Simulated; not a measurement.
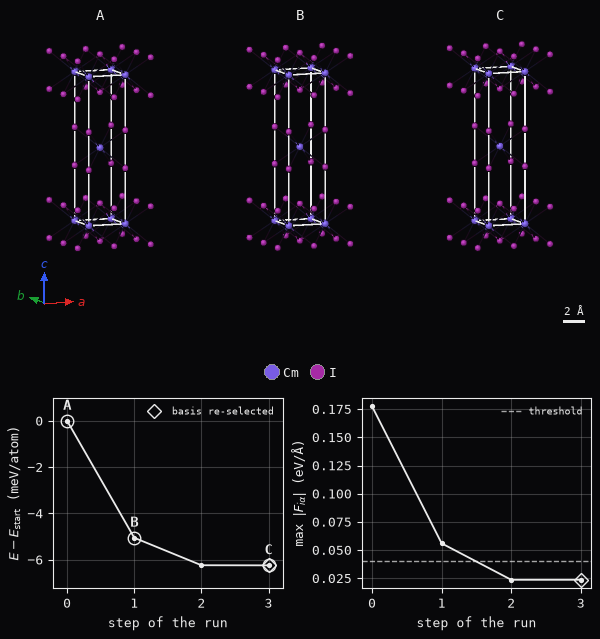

Frames of a relaxation of a crystal of CmI2 (built on the MoSi2 type) (coarse preliminary run), marked on the history of the run. Style: ball-and-stick. Shown: the conventional cell (2 times the calculation's cell), slightly off an axis. Lengths and directions refer to the drawn axes.

Case: volume 38.211 Å^3/atom.

Theory: DFT PBE, scalar-relativistic, plane waves, PAW. Set-up: plane-wave cutoff 420 eV; k-point mesh 6 × 6 × 6; occupations gaussian; smearing width 0.05 eV; collinear spin; cell relaxed at fixed volume; force threshold 0.04 eV/Å; at most 40 steps.

**What happens along the run?**

The energy falls by 6.2 meV per atom in 2 accepted moves (3 points after the start). The largest force component goes from 0.18 to 0.024 eV/Å. Pressure: −0.89 GPa at the start and 0.05 GPa at the end. The SCF was repeated once at an unchanged geometry on a basis and grid sized afresh for the cell, which shifted the energy by less than 0.05 meV per atom at most. The largest moves relative to the cell, 0.076 Å, are those of I atoms. Cm stays in place. The drawn cell changes at constant volume: a = b 3.908 → 3.866 Å (−1.1 %), c 15.011 → 15.337 Å (+2.2 %). Some distances before and after: Cm–I 3.362 → 3.319 Å. The space group stays I4/mmm (No. 139). The run may lie on a higher electronic state than the lowest, so the end point isn't shown to be the ground-state structure. From step 0 to 1: I atoms move most (0.07 Å), energy −5.1 meV per atom. From step 1 to 3: energy −1.2 meV per atom.

```
step  E − E(0), meV/atom  largest force component, eV/Å  pressure, GPa                      note
   0                0.00                         0.1774          -0.89                          
   1               -5.05                         0.0560          -0.12                          
   2               -6.24                         0.0237           0.05                          
   3               -6.24                         0.0237           0.05  same geometry, new basis
```

Timing: the PBE fixed-volume relaxation behind this (3 atoms in its input) took 2.3 min (wall time) on 2 threads of Arm Neoverse V1. Command: `dft run input.yaml --threads 2 --pin off --max-ram 3072MiB --backend cpu --events-out ev --progress --plain --runs-dir out`. The host was shared, so the time is rough. The program was a development build.
